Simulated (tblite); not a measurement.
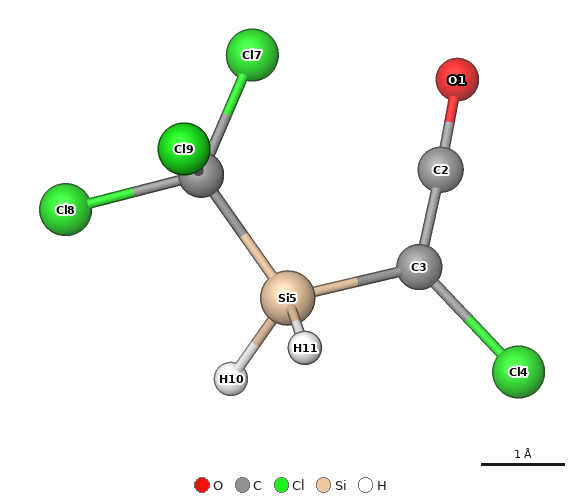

This is the input geometry for a relaxation of C3H2Cl4OSi. The picture is a ball-and-stick view, seen at a tilt.

Theory: GFN2-xTB geometry optimisation, gas phase in tblite 0.8.0.

```xyz
11

O    -1.7936    2.4009   -0.4798
C    -1.6798    1.1797   -0.3913
C    -1.5271   -0.1383   -0.2683
Cl   -2.8777   -1.2242   -0.5599
Si    0.0750   -0.9070    0.1912
C     1.4784    0.2930    0.1591
Cl    0.9886    1.9771   -0.0895
Cl    2.3767    0.0869    1.7073
Cl    2.6350   -0.1843   -1.1124
H    -0.0944   -1.4595    1.5494
H     0.4244   -2.0216   -0.7317
```

**What does the optimiser find from here?**

The largest moves after the best rigid fit, 1.29 Å, are those of Cl7 and Cl9. By element the largest moves are Cl 1.29 Å, O 0.87 Å, C 0.51 Å, H 0.38 Å, Si 0.24 Å. Among the contacts that change: Si5–C6 1.847 → 1.937 Å, O1–C2 1.230 → 1.156 Å, C3–Si5 1.835 → 1.877 Å, C2–C3 1.333 → 1.300 Å. Among the angles between lasting bonds that change: C3–Si5–C6 112.8° → 105.4°, H10–Si5–H11 108.5° → 115.0°, C3–Si5–H10 106.7° → 111.6°. Among other motions, groups turn about Si5–C6 by about 50°. After 83 geometry steps the energy has fallen by 14.2 kcal/mol. The run took 0.81 s on 1 thread of Arm Neoverse V2, on a shared host.

The structure at the end:

```xyz
11

O    -1.4838    2.1534   -1.2575
C    -1.5101    1.0684   -0.8596
C    -1.4691   -0.1455   -0.3963
Cl   -2.9081   -1.1423   -0.4837
Si    0.0073   -0.9843    0.4027
C     1.4480    0.3063    0.3040
Cl    1.0144    1.7864    1.1819
Cl    2.9119   -0.3783    1.0241
Cl    1.7841    0.7246   -1.3878
H    -0.2228   -1.2426    1.8209
H     0.4337   -2.1434   -0.3747
```

The end point in the same view:

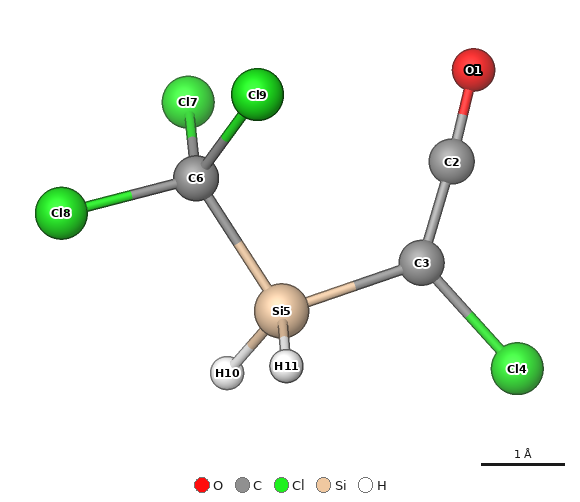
